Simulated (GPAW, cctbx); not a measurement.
# Convergence of structure factors with the cutoff: IrO₂

IrO₂ in the tetragonal space group P4₂/mnm; a = 4.523 Å and c = 3.177 Å. Three structure factors of the conventional cell, by PBE in GPAW, with cutoffs from 300 eV to 750 eV on a 4 × 4 × 6 mesh. The cell and the atoms were relaxed with PBE first.

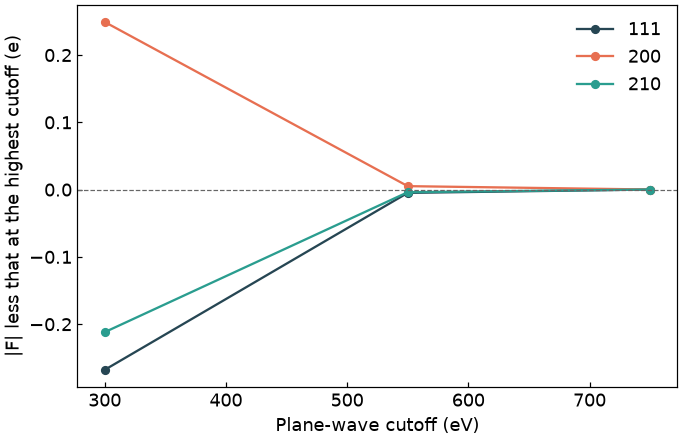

At 300 eV the worst of the three is off by 0.268 e from the last run. From 550 eV on, all three stay within 0.005 e of it. Bonding changes these structure factors by 0.62, 0.53 and 0.49 e, against which the error of the coarsest run isn't small.

Values given without a source come from calculations.

Measured cost of the runs behind these results (IrO2), on shared hosts:

| program | run | level | atoms | k-mesh | cutoff | hardware | runs | wall time |
| --- | --- | --- | --- | --- | --- | --- | --- | --- |
| GPAW | SCF and density | PBE | 6 | 6×4×4 | 550 eV | 4 MPI ranks of Arm Neoverse N1 | 1 | 27 s |
| cctbx | structure factors | – | – | – | – | 1 thread of Arm Neoverse N1 | 3 | 0.41 to 0.46 s each |
| GPAW | SCF and density | PBE | 6 | 6×4×4 | 300 eV | 4 MPI ranks of Arm Neoverse N1 | 1 | 14 s |
| GPAW | SCF and density | PBE | 6 | 6×4×4 | 750 eV | 4 MPI ranks of Arm Neoverse N1 | 1 | 40 s |

Each time is that of one step. Some steps read the files of earlier runs, which need not all be listed here.
